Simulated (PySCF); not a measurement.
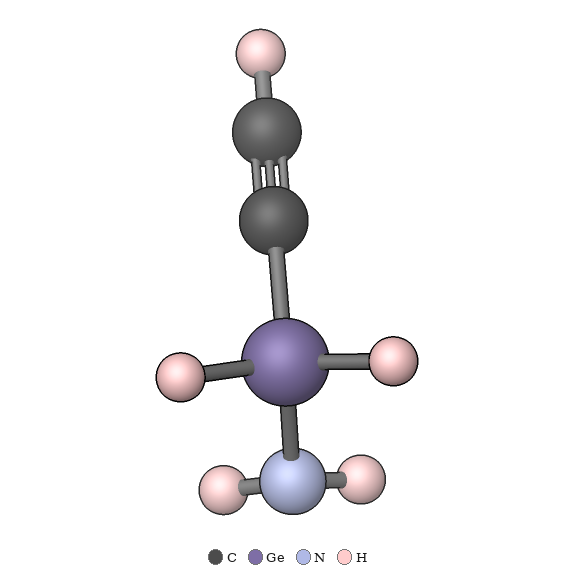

(Drawn from a calculation with PySCF.)

Rendered structure (ball-and-stick style). Multiple sticks mark multiple bonds (one Kekulé form).

Description:

It has 9 atoms: 2 carbon, 5 hydrogen, 1 germanium and 1 nitrogen (C2H5GeN). As SMILES it reads `C#[C][GeH2][NH2]`. Among its groups: alkyne. The point group is Cs. Coordination: 2 C linear; 1 Ge tetrahedral; 1 N trigonal pyramidal.

The PBE0-D3(BJ)/def2-SVP geometry optimisation behind this (9 atoms in its input) needed 9.2 s (wall time) on one thread (processor not recorded).
